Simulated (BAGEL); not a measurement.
# CH3ClF2Si (SMILES F[SiH](F)CCl): HF/3-21G (density fitting with qzvpp-jkfit)

Aim: the vertical singlet–triplet gap of CH3ClF2Si at HF/3-21G (density fitting with qzvpp-jkfit), from 2 runs. 

Program for the calculation: BAGEL 1.2.2.

1 further run of the same task is left out (set aside as unsound or not needed).

### Step 1. The system as given

CH3ClF2Si: 8 atoms, total charge 0, spin state singlet. SMILES: `F[SiH](F)CCl`. The shape is that of a GFN2-xTB optimisation. This is one conformer, not always the lowest.

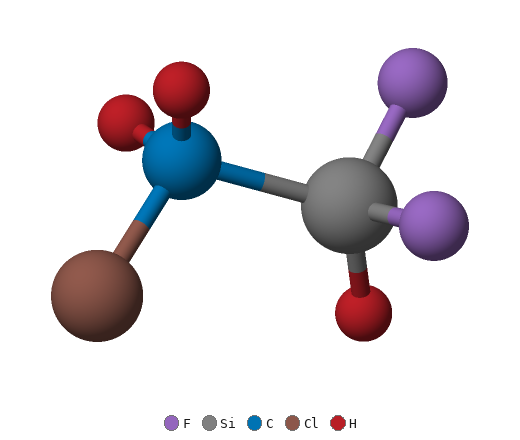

Viewed from a chosen angle; fluorine purple, silicon grey, carbon blue, chlorine brown, hydrogen red.

### Step 2. The energy at HF/3-21G (density fitting with qzvpp-jkfit)

File job.json:

```json
{ "bagel": [

{
  "title": "molecule",
  "basis": "3-21g",
  "df_basis": "qzvpp-jkfit",
  "angstrom": true,
  "geometry": [
    { "atom": "F", "xyz": [   -0.112730,   -1.117290,    1.786310 ] },
    { "atom": "Si", "xyz": [    0.486400,   -0.021870,    0.788250 ] },
    { "atom": "F", "xyz": [    1.904910,   -0.641460,    0.410540 ] },
    { "atom": "C", "xyz": [   -0.617930,    0.000530,   -0.755770 ] },
    { "atom": "Cl", "xyz": [   -0.120740,    1.307930,   -1.878760 ] },
    { "atom": "H", "xyz": [    0.676380,    1.221160,    1.487100 ] },
    { "atom": "H", "xyz": [   -1.664230,    0.181480,   -0.518450 ] },
    { "atom": "H", "xyz": [   -0.552060,   -0.930490,   -1.319220 ] }
  ]
},
{ "title": "hf" },
{ "title": "print", "file": "orbitals.molden", "orbitals": true }

]}
```

Launch:

```
$ BAGEL_NUM_THREADS=1 BAGEL job.json > job.out
```

Standard output:

```text
* using 1 threads per process

  ===============================================================
  ===============================================================

  *** Geometry ***

  { "atom" : "F", "xyz" : [     -0.213029,     -2.111372,      3.375637 ] },
  { "atom" : "Si", "xyz" : [      0.919163,     -0.041328,      1.489577 ] },
  { "atom" : "F", "xyz" : [      3.599758,     -1.212184,      0.775808 ] },
  { "atom" : "C", "xyz" : [     -1.167718,      0.001002,     -1.428198 ] },
  { "atom" : "Cl", "xyz" : [     -0.228166,      2.471629,     -3.550342 ] },
  { "atom" : "H", "xyz" : [      1.278173,      2.307658,      2.810212 ] },
  { "atom" : "H", "xyz" : [     -3.144939,      0.342947,     -0.979729 ] },
  { "atom" : "H", "xyz" : [     -1.043242,     -1.758371,     -2.492964 ] },

  Number of auxiliary basis functions:      539

  Since a DF basis is specified, we compute 2- and 3-index integrals:
    o Being stored without compression. Storage requirement is 0.015 GB

  Number of basis functions:       59
  Number of electrons      :       58

    * METHOD: MOLECULE                             0.19

  *** RHF ***

  === Nuclear Repulsion ===
   295.1813248161

      * DIIS with orbital gradients will be used.

  === RHF iteration (3-21g) ===
      0       -981.86571327          0.02260095           0.05
      1       -981.98778218          0.01303235           0.05
      2       -982.02870331          0.00093888           0.05
      3       -982.02923157          0.00019236           0.05
      4       -982.02925222          0.00005670           0.05
      5       -982.02925457          0.00001498           0.05
      6       -982.02925474          0.00000485           0.05
      7       -982.02925475          0.00000112           0.05
      8       -982.02925476          0.00000030           0.05
      9       -982.02925476          0.00000014           0.05
     10       -982.02925476          0.00000005           0.05
     11       -982.02925476          0.00000001           0.05
    * SCF iteration converged.

    * Permanent dipole moment:
           (    0.727091,    -0.242858,    -0.162581) a.u.

    * METHOD: HF                                   0.71

    * METHOD: PRINT                                0.01

  ===============================================================
```

Run time: 1 s. Hardware: 1 thread of Arm Neoverse V2, shared host; peak memory 0.1 GiB.

### Step 3. The triplet, same level

File input.json:

```json
{ "bagel" : [

{
  "title" : "molecule",
  "basis" : "3-21g",
  "df_basis" : "qzvpp-jkfit",
  "angstrom" : true,
  "geometry" : [
    { "atom" : "F", "xyz" : [   -0.112730,   -1.117290,    1.786310 ] },
    { "atom" : "Si", "xyz" : [    0.486400,   -0.021870,    0.788250 ] },
    { "atom" : "F", "xyz" : [    1.904910,   -0.641460,    0.410540 ] },
    { "atom" : "C", "xyz" : [   -0.617930,    0.000530,   -0.755770 ] },
    { "atom" : "Cl", "xyz" : [   -0.120740,    1.307930,   -1.878760 ] },
    { "atom" : "H", "xyz" : [    0.676380,    1.221160,    1.487100 ] },
    { "atom" : "H", "xyz" : [   -1.664230,    0.181480,   -0.518450 ] },
    { "atom" : "H", "xyz" : [   -0.552060,   -0.930490,   -1.319220 ] }
  ]
},
{
  "title" : "uhf",
  "nopen" : 2
},
{
  "title" : "print",
  "file" : "orbitals.molden",
  "orbitals" : true
}

]}
```

Launch:

```
$ BAGEL_NUM_THREADS=1 BAGEL input.json > input.out
```

Standard output:

```text
* using 1 threads per process

  ===============================================================
  ===============================================================

  *** Geometry ***

  { "atom" : "F", "xyz" : [     -0.213029,     -2.111372,      3.375637 ] },
  { "atom" : "Si", "xyz" : [      0.919163,     -0.041328,      1.489577 ] },
  { "atom" : "F", "xyz" : [      3.599758,     -1.212184,      0.775808 ] },
  { "atom" : "C", "xyz" : [     -1.167718,      0.001002,     -1.428198 ] },
  { "atom" : "Cl", "xyz" : [     -0.228166,      2.471629,     -3.550342 ] },
  { "atom" : "H", "xyz" : [      1.278173,      2.307658,      2.810212 ] },
  { "atom" : "H", "xyz" : [     -3.144939,      0.342947,     -0.979729 ] },
  { "atom" : "H", "xyz" : [     -1.043242,     -1.758371,     -2.492964 ] },

  Number of auxiliary basis functions:      539

  Since a DF basis is specified, we compute 2- and 3-index integrals:
    o Being stored without compression. Storage requirement is 0.015 GB

  Number of basis functions:       59
  Number of electrons      :       58

    * METHOD: MOLECULE                             0.19

  *** Open-shell HF ***

  === Nuclear Repulsion ===
   295.1813248161

      * DIIS with orbital gradients will be used.

  === UHF iteration (3-21g) ===
      0       -981.55561990          0.04603703           0.10
      1       -981.71052669          0.02763967           0.10
      2       -981.75502627          0.01572863           0.10
      3       -981.77485203          0.00279954           0.10
      4       -981.78224712          0.00199485           0.10
      5       -981.78728984          0.00112428           0.10
      6       -981.78873007          0.00036179           0.10
      7       -981.78878277          0.00027025           0.10
      8       -981.78882844          0.00018355           0.10
      9       -981.78887358          0.00012525           0.10
     10       -981.78890476          0.00006132           0.10
     11       -981.78891160          0.00003164           0.10
     12       -981.78891316          0.00002484           0.10
     13       -981.78891409          0.00002359           0.10
     14       -981.78891518          0.00002292           0.10
     15       -981.78891667          0.00002218           0.10
     16       -981.78892014          0.00002066           0.10
     17       -981.78892610          0.00001793           0.10
     18       -981.78893360          0.00001313           0.10
     19       -981.78893627          0.00000939           0.10
     20       -981.78893774          0.00000555           0.10
     21       -981.78893801          0.00000276           0.10
     22       -981.78893804          0.00000169           0.10
     23       -981.78893805          0.00000104           0.10
     24       -981.78893806          0.00000058           0.10
     25       -981.78893806          0.00000048           0.10
     26       -981.78893806          0.00000045           0.10
     27       -981.78893806          0.00000043           0.10
     28       -981.78893806          0.00000038           0.10
     29       -981.78893807          0.00000030           0.10
     30       -981.78893807          0.00000023           0.10
     31       -981.78893807          0.00000014           0.10
     32       -981.78893807          0.00000009           0.10
     33       -981.78893807          0.00000005           0.10
     34       -981.78893807          0.00000003           0.10
     35       -981.78893807          0.00000002           0.10
     36       -981.78893807          0.00000001           0.10
     37       -981.78893807          0.00000001           0.10
     38       -981.78893807          0.00000001           0.10
    * SCF iteration converged.

    * S^2 (UHF) is 2.0107

    * Permanent dipole moment:
           (    0.537710,    -0.906529,     0.507421) a.u.

    * METHOD: UHF                                  3.95

    * METHOD: PRINT                                0.01

  ===============================================================
```

Run time: 4.5 s. Hardware: 1 thread of Arm Neoverse V2, shared host; peak memory 0.1 GiB.

### Step 4. Results

Level: HF/3-21G (density fitting with qzvpp-jkfit).

| quantity | value |
| --- | --- |
| singlet: total energy | -982.02925 Eh |
| singlet: dipole moment | 1.99 D |
| singlet: HOMO energy | -12.09 eV |
| singlet: LUMO energy | 3.96 eV |
| singlet: HOMO–LUMO gap | 16.05 eV |
| triplet: total energy | -981.78894 Eh |
| triplet: dipole moment | 2.97 D |
| triplet: ⟨S²⟩ | 2.011 |
| vertical energy of the triplet above the singlet | 6.539 eV |

In words: At this shape the triplet lies 6.54 eV (631 kJ/mol) above the singlet.
